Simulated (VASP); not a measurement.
# SnSe: accuracy against cost in the plane-wave cutoff and precision settings, part 2 of 4

How sensitive are energy, pressure and forces of SnSe to the plane-wave cutoff and precision settings? The series runs use PBE. The start is a computed cell from the Materials Project.

VASP 6.6.1; PBE; plane waves and PAW (Sn_d, Se).

Still holding for the runs below: Spin-orbit coupling is off here; with elements this heavy it splits and shifts levels by tenths of an eV or more.

So far. Step 5 (Plane-wave cutoff: ENCUT = 240): Against the run before the energy moves by -10.83 meV an atom and the pressure by +2.23 GPa, after 14 cycles in 5.4 s.

### Step 6. Plane-wave cutoff: ENCUT = 280

Input file INCAR:

```
SYSTEM = SnSe
PREC = Accurate
ENCUT = 280
EDIFF = 1E-06
NELM = 100
ISMEAR = -1
SIGMA = 0.05
LREAL = .FALSE.
ALGO = Normal
GGA = PE
NBANDS = 49
LORBIT = 11
LWAVE = .FALSE.
LCHARG = .FALSE.
KPAR = 4
NCORE = 2
ISIF = 2
```

Input file POSCAR:

```
SnSe
1.0
   11.6644585000      0.0000000000      0.0000000000
    0.0000000000      4.1262509500      0.0000000000
    0.0000000000      0.0000000000      4.7009074500
Sn Se
4 4
Direct
    0.6187868500      0.7500000000      0.3765543000
    0.8812131500      0.2500000000      0.8765543000
    0.3812131500      0.2500000000      0.6234457000
    0.1187868500      0.7500000000      0.1234457000
    0.1485530300      0.2500000000      0.5091818000
    0.6485530300      0.2500000000      0.9908182000
    0.3514469700      0.7500000000      0.0091818000
    0.8514469700      0.7500000000      0.4908182000
```

Input file KPOINTS:

```
Automatic mesh
0
Gamma
2 6 5
0 0 0
```

PAW data sets: Sn_d and Se (PBE family, release 64).

Command:

```
$ mpirun -np 8 vasp_std
```

The log of the run:

```text
[... set-up lines as in an earlier step ...]
 entering main loop
       N       E                     dE             d eps       ncg     rms          rms(c)
DAV:   1     0.682907478202E+03    0.68291E+03   -0.26798E+04  2400   0.141E+03
DAV:   2     0.725804717024E+02   -0.61033E+03   -0.59101E+03  2400   0.419E+02
DAV:   3    -0.280921040976E+02   -0.10067E+03   -0.96362E+02  2908   0.162E+02
DAV:   4    -0.334354309198E+02   -0.53433E+01   -0.52807E+01  2756   0.386E+01
[...]
DAV:  12    -0.328128664985E+02    0.12672E-04   -0.38515E-05  2876   0.293E-02    0.727E-03
DAV:  13    -0.328128678992E+02   -0.14007E-05   -0.64438E-06  2255   0.112E-02    0.232E-03
DAV:  14    -0.328128679053E+02   -0.61737E-08   -0.52106E-07  1537   0.613E-03
   1 F= -.32812868E+02 E0= -.32812856E+02  d E =-.248044E-04
```

It took 7.2 s on 8 MPI ranks of Intel Xeon 6975P-C (Granite Rapids), shared host; peak memory 1.6 GiB; 52 s of CPU time.

From OUTCAR (step 6):

```text
  Total        1.5443100      1.8189782      1.1998035      0.0000000      0.0000000      0.0000000
  in kB       10.9356131     12.8806022      8.4960835      0.0000000      0.0000000      0.0000000
  external PRESSURE =      10.7707663 kB  Pullay stress =       0.0000000 kB

 POSITION                                       TOTAL-FORCE (eV/Angst)
 -----------------------------------------------------------------------------------
      7.21781      3.09469      1.77015        -0.140895      0.000000      0.156405
     10.27887      1.03156      4.12060         0.140895     -0.000000      0.156405
      4.44664      1.03156      2.93076         0.140895     -0.000000     -0.156405
      1.38558      3.09469      0.58031        -0.140895     -0.000000     -0.156405
      1.73279      1.03156      2.39362        -0.117990      0.000000      0.169363
      7.56502      1.03156      4.65774        -0.117990      0.000000     -0.169363
      4.09944      3.09469      0.04316         0.117990      0.000000      0.169363
      9.93167      3.09469      2.30729         0.117990      0.000000     -0.169363
 -----------------------------------------------------------------------------------
    total drift:                               -0.000000     -0.000000      0.000000

  FREE ENERGIE OF THE ION-ELECTRON SYSTEM (eV)
  ---------------------------------------------------
  free  energy   TOTEN  =       -32.8128679053 eV

  energy  without entropy=      -32.8128431010  energy(sigma->0) =      -32.81285550

[... 1 part as in an earlier step ...]

[... 2 further parts left out ...]
[key lines of the parts left out:]
E-fermi :   5.0973
```

Against the run before the energy moves by -1.10 meV an atom and the pressure by +0.42 GPa, after 14 cycles in 7.2 s.

### Step 7. Plane-wave cutoff: ENCUT = 310

Edit INCAR of step 6 so:

```diff
@@ -2,3 +2,3 @@
 PREC = Accurate
-ENCUT = 280
+ENCUT = 310
 EDIFF = 1E-06
```

POSCAR is that of step 6.

KPOINTS is that of step 6.

Command:

```
$ mpirun -np 8 vasp_std
```

The log of the run:

```text
[... set-up lines as in an earlier step ...]
 entering main loop
       N       E                     dE             d eps       ncg     rms          rms(c)
DAV:   1     0.710648707890E+03    0.71065E+03   -0.28245E+04  2458   0.151E+03
DAV:   2     0.772393694802E+02   -0.63341E+03   -0.61473E+03  2424   0.448E+02
DAV:   3    -0.274242821296E+02   -0.10466E+03   -0.99863E+02  2849   0.170E+02
DAV:   4    -0.333921353034E+02   -0.59679E+01   -0.58938E+01  2731   0.426E+01
[...]
DAV:  12    -0.328138669482E+02    0.12740E-04   -0.37890E-05  2932   0.302E-02    0.717E-03
DAV:  13    -0.328138683213E+02   -0.13731E-05   -0.65488E-06  2261   0.110E-02    0.218E-03
DAV:  14    -0.328138683219E+02   -0.55479E-09   -0.49039E-07  1560   0.597E-03
   1 F= -.32813868E+02 E0= -.32813856E+02  d E =-.247867E-04
```

Run time: 8.2 s. Hardware: 8 MPI ranks; peak memory 1.7 GiB.

OUTCAR, selected parts (step 7):

```text
  Total        1.3110728      1.5811713      0.9616439      0.0000000      0.0000000      0.0000000
  in kB        9.2840072     11.1966365      6.8096208      0.0000000      0.0000000      0.0000000
  external PRESSURE =       9.0967548 kB  Pullay stress =       0.0000000 kB

 POSITION                                       TOTAL-FORCE (eV/Angst)
 -----------------------------------------------------------------------------------
      7.21781      3.09469      1.77015        -0.140893      0.000000      0.156262
     10.27887      1.03156      4.12060         0.140893     -0.000000      0.156262
      4.44664      1.03156      2.93076         0.140893     -0.000000     -0.156262
      1.38558      3.09469      0.58031        -0.140893      0.000000     -0.156262
      1.73279      1.03156      2.39362        -0.117749     -0.000000      0.169402
      7.56502      1.03156      4.65774        -0.117749     -0.000000     -0.169402
      4.09944      3.09469      0.04316         0.117749     -0.000000      0.169402
      9.93167      3.09469      2.30729         0.117749     -0.000000     -0.169402
 -----------------------------------------------------------------------------------
    total drift:                               -0.000000      0.000000      0.000000

  FREE ENERGIE OF THE ION-ELECTRON SYSTEM (eV)
  ---------------------------------------------------
  free  energy   TOTEN  =       -32.8138683219 eV

  energy  without entropy=      -32.8138435352  energy(sigma->0) =      -32.81385593

[... 1 part as in an earlier step ...]

[... 2 further parts left out ...]
[key lines of the parts left out:]
E-fermi :   5.0972
```

Against the run before the energy moves by -0.13 meV an atom and the pressure by -0.17 GPa, after 14 cycles in 8.2 s.

### Step 8. Plane-wave cutoff: ENCUT = 390

Edit INCAR of step 7 so:

```diff
@@ -2,3 +2,3 @@
 PREC = Accurate
-ENCUT = 310
+ENCUT = 390
 EDIFF = 1E-06
```

POSCAR is that of step 7.

KPOINTS is that of step 7.

Command:

```
$ mpirun -np 8 vasp_std
```

The log of the run:

```text
[... set-up lines as in an earlier step ...]
 entering main loop
       N       E                     dE             d eps       ncg     rms          rms(c)
DAV:   1     0.789478433753E+03    0.78948E+03   -0.31463E+04  2474   0.174E+03
DAV:   2     0.977162493029E+02   -0.69176E+03   -0.67013E+03  2384   0.516E+02
DAV:   3    -0.258657005550E+02   -0.12358E+03   -0.11890E+03  2842   0.187E+02
DAV:   4    -0.333434209302E+02   -0.74777E+01   -0.73754E+01  2766   0.483E+01
[...]
DAV:  12    -0.328165097918E+02    0.13470E-04   -0.40916E-05  2963   0.343E-02    0.703E-03
DAV:  13    -0.328165110946E+02   -0.13028E-05   -0.67858E-06  2228   0.112E-02    0.199E-03
DAV:  14    -0.328165111198E+02   -0.25177E-07   -0.49408E-07  1520   0.589E-03
   1 F= -.32816511E+02 E0= -.32816499E+02  d E =-.248100E-04
```

Run time: 13 s. Hardware: 8 MPI ranks; peak memory 1.8 GiB; 95 s of CPU time.

Parts of OUTCAR (step 8):

```text
  Total        1.5700525      1.8461760      1.2416386      0.0000000      0.0000000      0.0000000
  in kB       11.1179018     13.0731960      8.7923279      0.0000000      0.0000000      0.0000000
  external PRESSURE =      10.9944753 kB  Pullay stress =       0.0000000 kB

 POSITION                                       TOTAL-FORCE (eV/Angst)
 -----------------------------------------------------------------------------------
      7.21781      3.09469      1.77015        -0.141991     -0.000000      0.155882
     10.27887      1.03156      4.12060         0.141991      0.000000      0.155882
      4.44664      1.03156      2.93076         0.141991     -0.000000     -0.155882
      1.38558      3.09469      0.58031        -0.141991      0.000000     -0.155882
      1.73279      1.03156      2.39362        -0.117578      0.000000      0.169347
      7.56502      1.03156      4.65774        -0.117578      0.000000     -0.169347
      4.09944      3.09469      0.04316         0.117578      0.000000      0.169347
      9.93167      3.09469      2.30729         0.117578      0.000000     -0.169347
 -----------------------------------------------------------------------------------
    total drift:                               -0.000000      0.000000     -0.000000

  FREE ENERGIE OF THE ION-ELECTRON SYSTEM (eV)
  ---------------------------------------------------
  free  energy   TOTEN  =       -32.8165111198 eV

  energy  without entropy=      -32.8164863097  energy(sigma->0) =      -32.81649871

[... 1 part as in an earlier step ...]

[... 2 further parts left out ...]
[key lines of the parts left out:]
E-fermi :   5.0975
```

Against the run before the energy moves by -0.33 meV an atom and the pressure by +0.19 GPa, after 14 cycles in 13 s.

### Step 9. Plane-wave cutoff: ENCUT = 480

Edit INCAR of step 8 so:

```diff
@@ -2,3 +2,3 @@
 PREC = Accurate
-ENCUT = 390
+ENCUT = 480
 EDIFF = 1E-06
```

POSCAR is that of step 8.

KPOINTS is that of step 8.

Command:

```
$ mpirun -np 8 vasp_std
```

The log of the run:

```text
[... set-up lines as in an earlier step ...]
 entering main loop
       N       E                     dE             d eps       ncg     rms          rms(c)
DAV:   1     0.846250388088E+03    0.84625E+03   -0.35122E+04  2504   0.196E+03
DAV:   2     0.111579424161E+03   -0.73467E+03   -0.71214E+03  2360   0.571E+02
DAV:   3    -0.241024747662E+02   -0.13568E+03   -0.12969E+03  2829   0.198E+02
DAV:   4    -0.332589833500E+02   -0.91565E+01   -0.90183E+01  2726   0.530E+01
[...]
DAV:  12    -0.328180840899E+02    0.13787E-04   -0.41080E-05  2970   0.347E-02    0.702E-03
DAV:  13    -0.328180854402E+02   -0.13503E-05   -0.69762E-06  2184   0.111E-02    0.195E-03
DAV:  14    -0.328180854926E+02   -0.52347E-07   -0.47178E-07  1550   0.558E-03
   1 F= -.32818085E+02 E0= -.32818073E+02  d E =-.248051E-04
```

Wall time 16 s (8 MPI ranks); peak memory 2.1 GiB; 2 min of CPU time.

OUTCAR, selected parts (step 9):

```text
  Total        1.6624464      1.9338707      1.3262822      0.0000000     -0.0000000      0.0000000
  in kB       11.7721642     13.6941822      9.3917086      0.0000000     -0.0000000      0.0000000
  external PRESSURE =      11.6193517 kB  Pullay stress =       0.0000000 kB

 POSITION                                       TOTAL-FORCE (eV/Angst)
 -----------------------------------------------------------------------------------
      7.21781      3.09469      1.77015        -0.142338     -0.000000      0.156408
     10.27887      1.03156      4.12060         0.142338     -0.000000      0.156408
      4.44664      1.03156      2.93076         0.142338     -0.000000     -0.156408
      1.38558      3.09469      0.58031        -0.142338      0.000000     -0.156408
      1.73279      1.03156      2.39362        -0.117724      0.000000      0.169614
      7.56502      1.03156      4.65774        -0.117724      0.000000     -0.169614
      4.09944      3.09469      0.04316         0.117724      0.000000      0.169614
      9.93167      3.09469      2.30729         0.117724      0.000000     -0.169614
 -----------------------------------------------------------------------------------
    total drift:                               -0.000000      0.000000     -0.000000

  FREE ENERGIE OF THE ION-ELECTRON SYSTEM (eV)
  ---------------------------------------------------
  free  energy   TOTEN  =       -32.8180854926 eV

  energy  without entropy=      -32.8180606875  energy(sigma->0) =      -32.81807309

[... 1 part as in an earlier step ...]

[... 2 further parts left out ...]
[key lines of the parts left out:]
E-fermi :   5.0975
```

Against the run before the energy moves by -0.20 meV an atom and the pressure by +0.06 GPa, after 14 cycles in 16 s.

### Step 10. The plane-wave cutoff series as a table

This step: convergence of PBE results with the cutoff; plane waves and PAW (VASP 6.6.1).

Derived from the runs above.

Differences are taken from the run with ENCUT = 480. Results of the series, by row:

```
    setting     status  energy less the reference (meV/atom)  pressure (GPa)  largest force difference (meV/Å)  gap (eV)  SCF cycles  wall time (s)
ENCUT = 140  converged                                  3666          -189.2                             313.1    0.8587          14            3.2
ENCUT = 180  converged                                 228.4          -26.44                             24.55    0.8437          14              4
ENCUT = 220  converged                                 12.58           -1.58                             11.04    0.8399          14            5.4
ENCUT = 240  converged                                 1.751          0.6534                             4.208      0.84          14            5.4
ENCUT = 280  converged                                0.6522           1.077                             1.443    0.8402          14            7.2
ENCUT = 310  converged                                0.5271          0.9097                             1.445    0.8403          14            8.2
ENCUT = 390  converged                                0.1968           1.099                             0.526    0.8402          14           12.6
ENCUT = 480  converged                                     0           1.162                                 0    0.8402          14           15.6
```

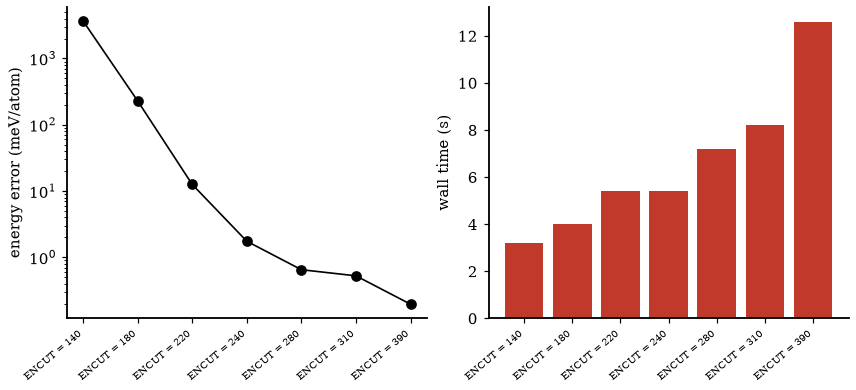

The energy error in size, against the reference run (errors under 0.01 are drawn at 0.01), and the wall time by setting.

### Step 11. Precision settings: PREC = Low

This step: PBE; plane waves and PAW (Sn_d, Se) (VASP 6.6.1).

PREC sets the FFT grids, and LREAL, ADDGRID and LASPH trade speed for accuracy.

Edit INCAR of step 9 so:

```diff
@@ -1,4 +1,4 @@
 SYSTEM = SnSe
-PREC = Accurate
-ENCUT = 480
+PREC = Low
+ENCUT = 400
 EDIFF = 1E-06
```

POSCAR is that of step 9.

KPOINTS is that of step 9.

Command:

```
$ mpirun -np 8 vasp_std
```

The log of the run:

```text
[... set-up lines as in an earlier step ...]
 entering main loop
       N       E                     dE             d eps       ncg     rms          rms(c)
DAV:   1     0.786799918676E+03    0.78680E+03   -0.32214E+04  2504   0.176E+03
DAV:   2     0.963977629511E+02   -0.69040E+03   -0.67025E+03  2376   0.516E+02
DAV:   3    -0.258560506924E+02   -0.12225E+03   -0.11715E+03  2859   0.187E+02
DAV:   4    -0.333560612269E+02   -0.75000E+01   -0.73933E+01  2762   0.484E+01
DAV:   5    -0.335988273001E+02   -0.24277E+00   -0.24228E+00  2789   0.915E+00    0.644E+00
DAV:   6    -0.328381936239E+02    0.76063E+00   -0.14118E+00  3271   0.573E+00    0.403E+00
DAV:   7    -0.328328425557E+02    0.53511E-02   -0.58096E-01  2997   0.259E+00    0.159E+00
DAV:   8    -0.328312207147E+02    0.16218E-02   -0.54042E-02  3103   0.150E+00    0.344E-01
DAV:   9    -0.328316327848E+02   -0.41207E-03   -0.80757E-03  2941   0.593E-01    0.115E-01
DAV:  10    -0.328317834059E+02   -0.15062E-03   -0.86483E-04  2838   0.142E-01    0.595E-02
DAV:  11    -0.328318661020E+02   -0.82696E-04   -0.25868E-04  3201   0.864E-02    0.210E-02
DAV:  12    -0.328318522496E+02    0.13852E-04   -0.40451E-05  2983   0.332E-02    0.686E-03
DAV:  13    -0.328318536047E+02   -0.13551E-05   -0.66901E-06  2232   0.109E-02    0.196E-03
DAV:  14    -0.328318536293E+02   -0.24596E-07   -0.44080E-07  1548   0.555E-03
   1 F= -.32831854E+02 E0= -.32831841E+02  d E =-.247491E-04
```

Elapsed: 7.6 s, on 8 MPI ranks; peak memory 1.3 GiB; 55 s of CPU time.

From OUTCAR (step 11):

```text
   ENCUT  =  400.0 eV  29.40 Ry    5.42 a.u.  19.02  6.73  7.67*2*pi/ulx,y,z

   NELECT =      80.0000    total number of electrons

 E-fermi :   5.0982

 k-point     1 :       0.0000    0.0000    0.0000
  band No.  band energies     occupation
    ...
     36       3.0381      2.00000
     37       3.3876      2.00000
     38       3.9238      2.00000
     39       4.0949      2.00000
     40       4.5698      1.99995
     41       5.7683      0.00000
     42       7.3786      0.00000
     43       7.4922      0.00000
     44       7.5697      0.00000
     45       7.8149      0.00000
    ...

  Total        1.7575298      1.9399272      1.5072899      0.0000000      0.0000000      0.0000000
  in kB       12.4454714     13.7370696     10.6734657      0.0000000      0.0000000      0.0000000
  external PRESSURE =      12.2853356 kB  Pullay stress =       0.0000000 kB

 POSITION                                       TOTAL-FORCE (eV/Angst)
 -----------------------------------------------------------------------------------
      7.21781      3.09469      1.77015        -0.132682     -0.000000      0.156806
     10.27887      1.03156      4.12060         0.132682      0.000000      0.156806
      4.44664      1.03156      2.93076         0.132682     -0.000000     -0.156806
      1.38558      3.09469      0.58031        -0.132682      0.000000     -0.156806
      1.73279      1.03156      2.39362        -0.116816      0.000000      0.168994
      7.56502      1.03156      4.65774        -0.116816      0.000000     -0.168994
      4.09944      3.09469      0.04316         0.116816      0.000000      0.168994
      9.93167      3.09469      2.30729         0.116816      0.000000     -0.168994
 -----------------------------------------------------------------------------------
    total drift:                               -0.000000     -0.000000      0.000000

  FREE ENERGIE OF THE ION-ELECTRON SYSTEM (eV)
  ---------------------------------------------------
  free  energy   TOTEN  =       -32.8318536293 eV

  energy  without entropy=      -32.8318288802  energy(sigma->0) =      -32.83184125

[... 6 parts as in an earlier step ...]

[... 10 further parts left out ...]
```

Numbers from this step:

- free energy (TOTEN): -32.83 eV
- pressure: 1.229 GPa
- gap on the k-mesh: 0.8404 eV

The series starts at -4.1040 eV an atom and 1.23 GPa, after 14 cycles in 7.6 s.

### Step 12. Precision settings: PREC = Medium

Edit INCAR of step 11 so:

```diff
@@ -1,3 +1,3 @@
 SYSTEM = SnSe
-PREC = Low
+PREC = Medium
 ENCUT = 400
```

POSCAR is that of step 11.

KPOINTS is that of step 11.

Command:

```
$ mpirun -np 8 vasp_std
```

The log of the run:

```text
[... set-up lines as in an earlier step ...]
 entering main loop
       N       E                     dE             d eps       ncg     rms          rms(c)
DAV:   1     0.786802865358E+03    0.78680E+03   -0.32214E+04  2504   0.176E+03
DAV:   2     0.964051864425E+02   -0.69040E+03   -0.67024E+03  2376   0.516E+02
DAV:   3    -0.258473555748E+02   -0.12225E+03   -0.11715E+03  2859   0.187E+02
DAV:   4    -0.333472603851E+02   -0.74999E+01   -0.73932E+01  2762   0.484E+01
[...]
DAV:  12    -0.328206132386E+02    0.13808E-04   -0.40305E-05  2983   0.333E-02    0.686E-03
DAV:  13    -0.328206145832E+02   -0.13447E-05   -0.66869E-06  2232   0.109E-02    0.196E-03
DAV:  14    -0.328206146084E+02   -0.25197E-07   -0.44121E-07  1548   0.554E-03
   1 F= -.32820615E+02 E0= -.32820602E+02  d E =-.247933E-04
```

Run time: 7.6 s. Hardware: 8 MPI ranks; peak memory 1.4 GiB; 56 s of CPU time.

From OUTCAR (step 12):

```text
  Total        1.5213480      1.9258095      1.3321231      0.0000000     -0.0000000      0.0000000
  in kB       10.7730145     13.6370987      9.4330693      0.0000000     -0.0000000      0.0000000
  external PRESSURE =      11.2810608 kB  Pullay stress =       0.0000000 kB

 POSITION                                       TOTAL-FORCE (eV/Angst)
 -----------------------------------------------------------------------------------
      7.21781      3.09469      1.77015        -0.142170      0.000000      0.150779
     10.27887      1.03156      4.12060         0.142170      0.000000      0.150779
      4.44664      1.03156      2.93076         0.142170      0.000000     -0.150779
      1.38558      3.09469      0.58031        -0.142170     -0.000000     -0.150779
      1.73279      1.03156      2.39362        -0.118450      0.000000      0.171143
      7.56502      1.03156      4.65774        -0.118450      0.000000     -0.171143
      4.09944      3.09469      0.04316         0.118450      0.000000      0.171143
      9.93167      3.09469      2.30729         0.118450      0.000000     -0.171143
 -----------------------------------------------------------------------------------
    total drift:                               -0.000000      0.000000      0.000000

  FREE ENERGIE OF THE ION-ELECTRON SYSTEM (eV)
  ---------------------------------------------------
  free  energy   TOTEN  =       -32.8206146084 eV

  energy  without entropy=      -32.8205898151  energy(sigma->0) =      -32.82060221

[... 2 parts as in an earlier step ...]

[... 1 further part left out ...]
[key lines of the parts left out:]
E-fermi :   5.0976
```

Against the first of the series the energy moves by +1.40 meV an atom and the pressure by -0.10 GPa, after 14 cycles in 7.6 s.

(Part 2 of 4 ends here.)

[Lines on the potential files, build, host, timing and source positions are cut from VASP's logs without a mark.]

[Logs are printed without paths, hosts, clocks, repeated set-up lines and the standing remarks that a program may print on its own settings, such as how far it seeks lower states.]

[Hosts, paths, dates, database ids (printed as entryN), source tags and the programs' standing remarks are cut or masked in the printed files.]

[A measured line is paired with the nearest computed mode of its activity, which favours agreement.]

[In band tables of VASP the shares of atoms and orbitals are scaled to a sum of 1 inside the atoms' spheres.]
